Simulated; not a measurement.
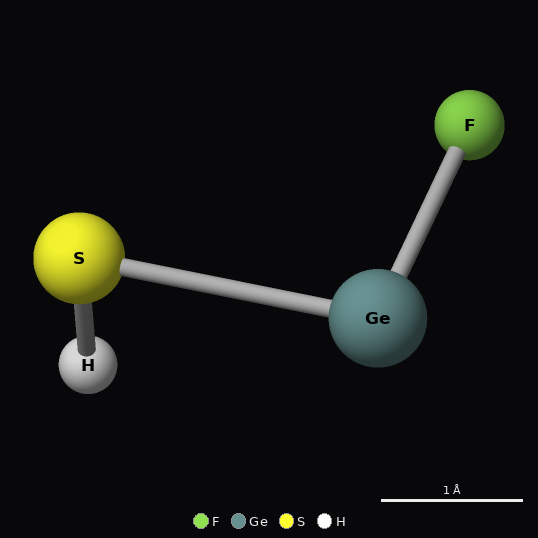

Figure made from data computed with an electronic-structure code.

The structure as it stands in the input.

Input file:

```yaml
crystal:
  periodic: [false, false, false]
  atoms:
    - {symbol: F, position_ang: [-1.910853, 0.471427, 0.574614]}
    - {symbol: Ge, position_ang: [-0.304096, -0.064244, 1.041916]}
    - {symbol: S, position_ang: [0.531545, -0.027429, -1.030755]}
    - {symbol: H, position_ang: [0.942672, 1.246055, -0.897085]}
basis:
  gaussian: {orbitals: def2-TZVP}
hamiltonian: {xc: pbe0, dispersion: d4}
relax: {f_tol: 0.005, max_steps: 200, constraints: [{sites: [0, 1, 2, 3]}]}
```

Output:

```
Error: invalid value for `relax.constraints`: every degree of freedom is frozen — there is nothing to relax (a `cell:` block would make this a fixed-fractional-coordinate cell relaxation)
```

The input was rejected before any iteration.

Cost: the run behind this (4 atoms in its input) lasted 0.05 s of wall time on 2 threads (processor not recorded). The program was a development build.
